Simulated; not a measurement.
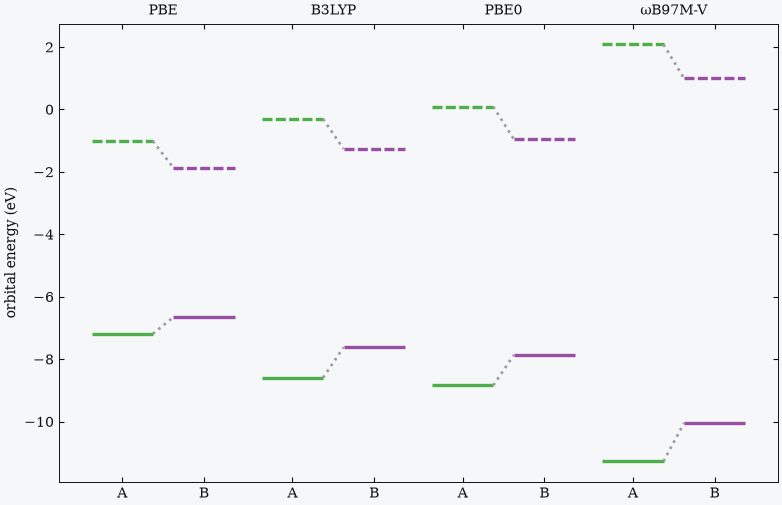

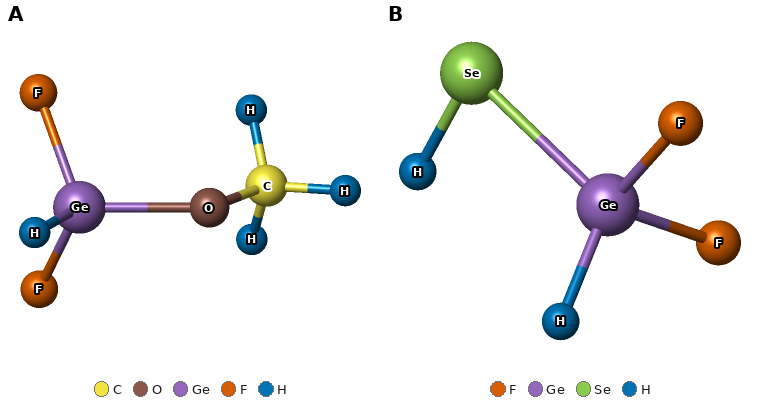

One change: A, CH₄F₂GeO (SMILES C[O][GeH]([F])[F]), becomes B, GeH₂SeF₂ (SMILES [F][GeH]([F])[SeH]). CH₃O (bound through O) on Ge is replaced by SeH. HOMO (solid) and LUMO (dashed) computed in def2-TZVPP at PBE0-D4/def2-TZVP geometries, both minima by their frequencies, gas phase. Empty levels above zero depend strongly on the basis.

**What does the change do to HOMO and LUMO?**

PBE: the HOMO rises by 0.53 eV, the LUMO falls by 0.85 eV, and the separation goes from 6.17 to 4.79 eV. B3LYP: the HOMO rises by 0.97 eV, the LUMO falls by 0.96 eV, and the separation goes from 8.28 to 6.36 eV. PBE0: the HOMO rises by 0.97 eV, the LUMO falls by 1.04 eV, and the separation goes from 8.93 to 6.92 eV. ωB97M-V: the HOMO rises by 1.22 eV, the LUMO falls by 1.09 eV, and the separation goes from 13.35 to 11.04 eV.

**Do the functionals agree on the effect?**

They agree on the direction for both levels; the HOMO shift lies between 0.53 and 1.22 eV and the LUMO shift between −1.09 and −0.85 eV, while the separations themselves differ by up to 7.2 eV between functionals.

Note: one conformer of each flexible molecule.
